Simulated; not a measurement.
# AlH4NSi: molecular dynamics

The plan is to follow the molecule's vibrations and see whether its bonds hold. The start is relaxed first. Runs: 150 steps of 0.5 fs under a Langevin thermostat at 200 K; 150 steps of 0.5 fs under a Nosé-Hoover thermostat at 300 K. SMILES of the start: [NH]1[AlH][SiH2]1.

Method: RKS PBE/def2-SVP.

**1. The structure to begin with**

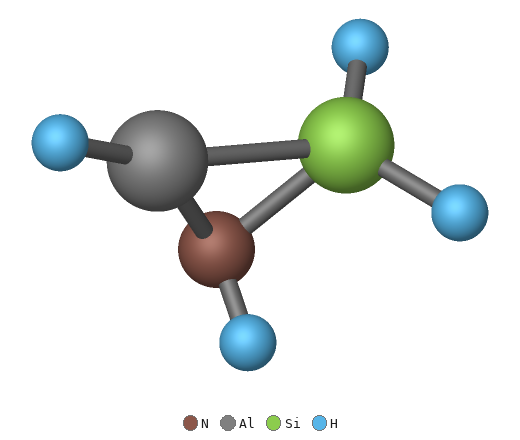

The starting structure, seen from a chosen angle (nitrogen brown, aluminium grey, silicon green, hydrogen blue).

Structure file:

```xyz
7

N    -0.7436   -0.0078   -0.7954
Al    0.2927   -1.3646   -0.0834
Si   -0.1200    0.7970    0.6560
H    -0.1978    0.4227   -1.6352
H     1.0360   -2.7821   -0.1986
H    -1.1301    1.0321    1.6815
H     0.9240    1.8347    0.3296
```

**2. Preparing the start**

The input, input.yaml:

```yaml
crystal:
  periodic: [false, false, false]
  atoms:
    - { symbol: "N", position_ang: [-0.7436, -0.0078, -0.7954] }
    - { symbol: Al, position_ang: [0.2927, -1.3646, -0.0834] }
    - { symbol: Si, position_ang: [-0.12, 0.797, 0.656] }
    - { symbol: H, position_ang: [-0.1978, 0.4227, -1.6352] }
    - { symbol: H, position_ang: [1.036, -2.7821, -0.1986] }
    - { symbol: H, position_ang: [-1.1301, 1.0321, 1.6815] }
    - { symbol: H, position_ang: [0.924, 1.8347, 0.3296] }
basis:
  gaussian: { orbitals: def2-SVP }
hamiltonian:
  xc: pbe
relax:
  f_tol: 0.02
  max_steps: 40
scf:
  lower_state_search: "off"
```

Started as:

```sh
> dft run input.yaml --threads 1 --pin off --max-ram 2048MiB --backend cpu --events-out ev --progress --plain --runs-dir out
```

Output, shortened:

```text
Warning: RAYON_NUM_THREADS=1 ignored (pool sized by the plan → 1); use --threads N
[...]
Functional definition: PBE
[...]
793 factors; their error is unknown
[...]
mean field -16012.87642340 eV, -588.4623546425 hartree, gradient 1.2e-6 eV, S^2 0.000000; 0 other end points of the search recorded, 0 dependent functions left out
[...]
reference -16012.87646062 eV, -588.4623560103 hartree; 19, 19 occupied and 51, 51 virtual orbitals, 793 factors
relax step   1: F+E_penalty+E_count = -16012.87642340 eV  Δ(F+E_penalty+E_count) = +0.000e0 eV  max|allowed force component| = 2.928e0 eV/Å  Δτ_max = 0.0000 Å  (19 SCF iters, accepted)
[...]
relax step   3: F+E_penalty+E_count = -16013.66234693 eV  Δ(F+E_penalty+E_count) = -2.796e-1 eV  max|allowed force component| = 1.241e0 eV/Å  Δτ_max = 0.1867 Å  (25 SCF iters, accepted)
[...]
relax step   5: F+E_penalty+E_count = -16013.82948807 eV  Δ(F+E_penalty+E_count) = +7.428e-3 eV  max|allowed force component| = 6.625e-1 eV/Å  Δτ_max = 0.1675 Å  (18 SCF iters, rejected (line search))
[...]
relax step   7: F+E_penalty+E_count = -16013.89325839 eV  Δ(F+E_penalty+E_count) = -1.364e-2 eV  max|allowed force component| = 1.144e-1 eV/Å  Δτ_max = 0.0837 Å  (19 SCF iters, accepted)
[...]
relax step   9: F+E_penalty+E_count = -16013.89451962 eV  Δ(F+E_penalty+E_count) = -4.724e-5 eV  max|allowed force component| = 2.520e-2 eV/Å  Δτ_max = 0.0014 Å  (13 SCF iters, accepted)
[...]
relax step  10: F+E_penalty+E_count = -16013.89453421 eV  Δ(F+E_penalty+E_count) = -1.459e-5 eV  max|allowed force component| = 1.613e-3 eV/Å  Δτ_max = 0.0012 Å  (14 SCF iters, accepted)
Total energy: -16013.89457152 eV, -588.4997708956 hartree
Atom 0 at    -0.294269    -0.043231    -0.867532 Å, force    -0.000411    -0.000210    -0.001277 eV/Å
Atom 1 at     0.496436    -1.394113     0.014628 Å, force    -0.000234     0.001613     0.000894 eV/Å
Atom 2 at     0.000545     0.771814     0.712650 Å, force     0.000777    -0.000606     0.001345 eV/Å
Atom 3 at    -0.731497     0.318291    -1.721193 Å, force    -0.000114    -0.000044    -0.000209 eV/Å
Atom 4 at     0.895161    -2.900523    -0.323565 Å, force    -0.000023    -0.000026    -0.000101 eV/Å
Atom 5 at    -1.234891     1.214635     1.465269 Å, force    -0.000002    -0.000364    -0.000385 eV/Å
Atom 6 at     0.929714     1.965126     0.674243 Å, force     0.000007    -0.000363    -0.000266 eV/Å
Dipole moment:    -0.018356    -0.137591    -0.180810 e Å
Checks for a lower state left out: stability, starts, cluster_reference, orbital_swaps, neighbouring_geometries, increment
```

It took 12 s on 1 thread of Intel Xeon Platinum 8375C at 2.90GHz (Ice Lake), shared host; peak memory 0.14 GiB.

The steps of the relaxation:

```tsv
step	energy from step 1 (eV)	largest force component (eV/Å)
1	0.0000	2.9279
2	-0.5063	1.6096
3	-0.7859	1.2415
4	-0.9605	0.4172
5x	-0.9531	0.6625
6	-1.0032	0.2815
7	-1.0168	0.1144
8	-1.0180	0.0496
9	-1.0181	0.0252
10	-1.0181	0.0016
```

Step 1 is the start. 1 step was tried and not accepted (marked x).

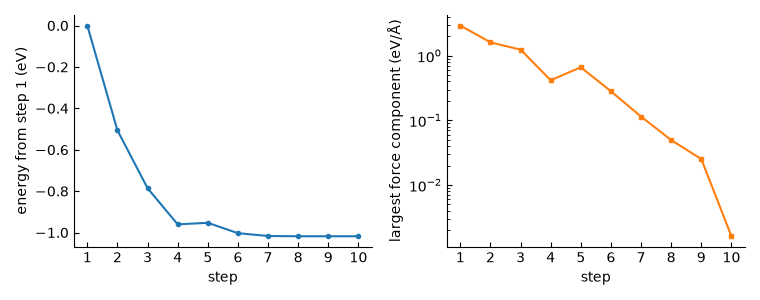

How energy and force went from step to step.

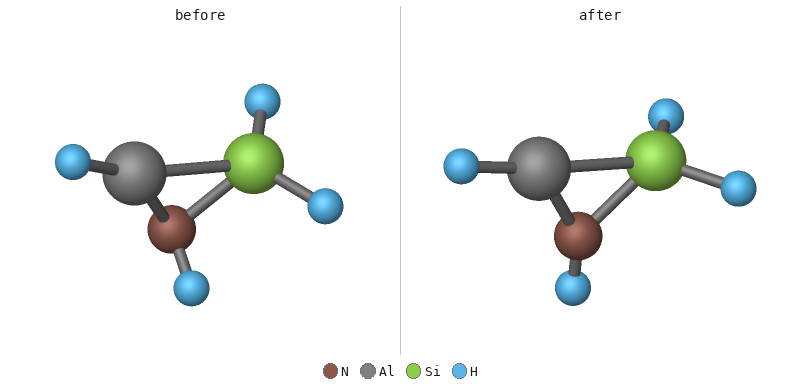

Before and after, at one scale.

After: Bond lengths: N1–Al2 1.797 Å, N1–Si3 1.802 Å, Al2–Si3 2.329 Å, N1–H4 1.025 Å, Al2–H5 1.595 Å, Si3–H6 1.513 Å, Si3–H7 1.513 Å. Angles: N1–Al2–Si3 49.8°, N1–Al2–H5 135.7°, Si3–Al2–H5 174.5°, Al2–N1–Si3 80.7°, Al2–N1–H4 149.5°, Si3–N1–H4 129.8°, N1–Si3–Al2 49.6°, N1–Si3–H6 115.8°, N1–Si3–H7 115.8°, Al2–Si3–H6 126.5°, Al2–Si3–H7 126.5°, H6–Si3–H7 106.5°.

**3. Run 1**

150 steps of 0.5 fs under a Langevin thermostat at 200 K, from the relaxed start.

The input, input.yaml:

```yaml
crystal:
  periodic: [false, false, false]
  atoms:
    - { symbol: "N", position_ang: [-0.294269, -0.043231, -0.867532] }
    - { symbol: Al, position_ang: [0.496436, -1.394113, 0.014628] }
    - { symbol: Si, position_ang: [0.000545, 0.771814, 0.71265] }
    - { symbol: H, position_ang: [-0.731497, 0.318291, -1.721193] }
    - { symbol: H, position_ang: [0.895161, -2.900523, -0.323565] }
    - { symbol: H, position_ang: [-1.234891, 1.214635, 1.465269] }
    - { symbol: H, position_ang: [0.929714, 1.965126, 0.674243] }
basis:
  gaussian: { orbitals: def2-SVP }
hamiltonian:
  xc: pbe
md:
  timestep: 0.5
  n_steps: 150
  ensemble: nvt_langevin
  temperature: 200.0
  initial_velocities: maxwell_boltzmann
  seed: 231296
  friction: 0.05
scf:
  lower_state_search: "off"
```

Started as:

```sh
> dft run input.yaml --threads 1 --pin off --max-ram 2048MiB --backend cpu --events-out ev --progress --plain --runs-dir out
```

Output, shortened:

```text
Warning: RAYON_NUM_THREADS=1 ignored (pool sized by the plan → 1); use --threads N
[...]
[... 1 set-up line as earlier in the session ...]
[...]
793 factors; their error is unknown
[...]
mean field -16013.89452531 eV, -588.4997691975 hartree, gradient 3.2e-6 eV, S^2 0.000000; 0 other end points of the search recorded, 0 dependent functions left out
[...]
reference -16013.89456271 eV, -588.4997705722 hartree; 19, 19 occupied and 51, 51 virtual orbitals, 793 factors
md step     0: t =     0.00 fs  T =   171.4 K  F+E_penalty+E_count = -16013.89452531 eV  E_kin = 0.155112 eV  (17 SCF iters)
[...]
md step    18: t =     9.00 fs  T =    63.5 K  F+E_penalty+E_count = -16013.79651675 eV  E_kin = 0.057450 eV  (21 SCF iters)
[...]
md step    36: t =    18.00 fs  T =   134.1 K  F+E_penalty+E_count = -16013.80530616 eV  E_kin = 0.121330 eV  (21 SCF iters)
[...]
md step    54: t =    27.00 fs  T =   127.2 K  F+E_penalty+E_count = -16013.78557723 eV  E_kin = 0.115088 eV  (21 SCF iters)
[...]
md step    72: t =    36.00 fs  T =   168.3 K  F+E_penalty+E_count = -16013.80788138 eV  E_kin = 0.152293 eV  (21 SCF iters)
md step    73: t =    36.50 fs  T =   157.8 K  F+E_penalty+E_count = -16013.80828420 eV  E_kin = 0.142782 eV  (21 SCF iters)
md step    74: t =    37.00 fs  T =   174.7 K  F+E_penalty+E_count = -16013.80971631 eV  E_kin = 0.158052 eV  (21 SCF iters)
```

**4. The output, continued: dynamics from the start**

The log, continued, shortened:

```text
md step    75: t =    37.50 fs  T =   164.4 K  F+E_penalty+E_count = -16013.81141244 eV  E_kin = 0.148762 eV  (21 SCF iters)
[...]
md step    94: t =    47.00 fs  T =   182.4 K  F+E_penalty+E_count = -16013.72190636 eV  E_kin = 0.165010 eV  (21 SCF iters)
[...]
md step   113: t =    56.50 fs  T =   253.3 K  F+E_penalty+E_count = -16013.78523921 eV  E_kin = 0.229165 eV  (21 SCF iters)
[...]
md step   132: t =    66.00 fs  T =   196.7 K  F+E_penalty+E_count = -16013.74360693 eV  E_kin = 0.177961 eV  (21 SCF iters)
[...]
md step   149: t =    74.50 fs  T =   196.9 K  F+E_penalty+E_count = -16013.68587096 eV  E_kin = 0.178136 eV  (21 SCF iters)
[...]
md step   150: t =    75.00 fs  T =   193.8 K  F+E_penalty+E_count = -16013.70860221 eV  E_kin = 0.175328 eV  (21 SCF iters)
Total energy: -16013.70864030 eV, -588.4929380493 hartree
Atom 0 at    -0.266346     0.043198    -0.938504 Å, force    -0.117771     0.042869    -1.303082 eV/Å
Atom 1 at     0.477851    -1.359254    -0.133201 Å, force     0.458456    -1.121614     0.094781 eV/Å
Atom 2 at    -0.009699     0.772493     0.628331 Å, force     1.070113     0.715802     1.025103 eV/Å
Atom 3 at    -0.674113     0.423182    -1.797319 Å, force    -0.026859     0.069332    -0.072086 eV/Å
Atom 4 at     0.896072    -2.902021    -0.588869 Å, force    -0.219644     0.691968     0.193755 eV/Å
Atom 5 at    -1.225003     1.251247     1.255732 Å, force    -1.130889     0.150168     0.570636 eV/Å
Atom 6 at     0.897878     2.002883     0.924488 Å, force    -0.033406    -0.548526    -0.509107 eV/Å
Dipole moment:    -0.041745    -0.147061    -0.248008 e Å
Checks for a lower state left out: stability, starts, cluster_reference, orbital_swaps, neighbouring_geometries, increment
```

Wall time 2.4 min (1 thread of Intel Xeon Platinum 8375C at 2.90GHz (Ice Lake), shared host); peak memory 0.11 GiB.

**5. The trajectory**

The trajectory, every 6 steps (energies from step 0):

```tsv
time (fs)	T (K)	potential energy change (meV/atom)
0.0	171	0.0
3.0	130	6.5
6.0	132	8.4
9.0	63	14.0
12.0	70	13.7
15.0	123	12.0
18.0	134	12.7
21.0	157	8.9
24.0	167	11.5
27.0	127	15.6
30.0	67	17.3
33.0	123	14.7
36.0	168	12.4
39.0	172	12.4
42.0	144	20.7
45.0	147	24.6
48.0	232	27.1
51.0	147	35.0
54.0	212	24.0
57.0	241	15.1
60.0	283	13.8
63.0	188	16.3
66.0	197	21.6
69.0	244	27.9
72.0	173	33.9
75.0	194	26.6
```

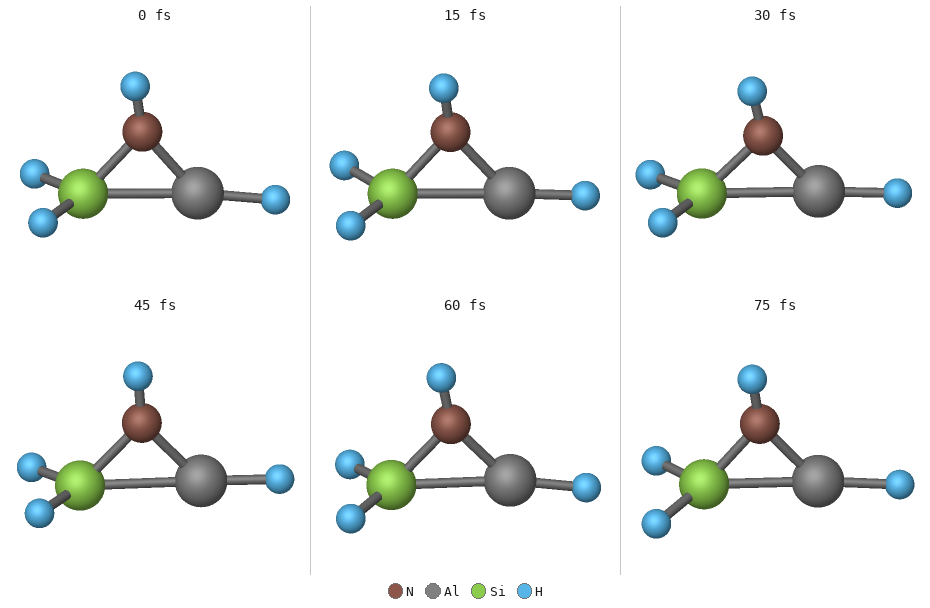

Six frames of the run, seen from a chosen angle. Sticks join atoms within a bonding distance in each frame.

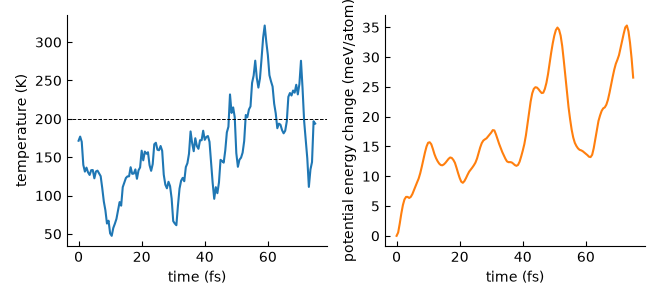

Time series of the run, each on its own scale. The dashed line is the set temperature.

(Continued in part 2 of 2.)
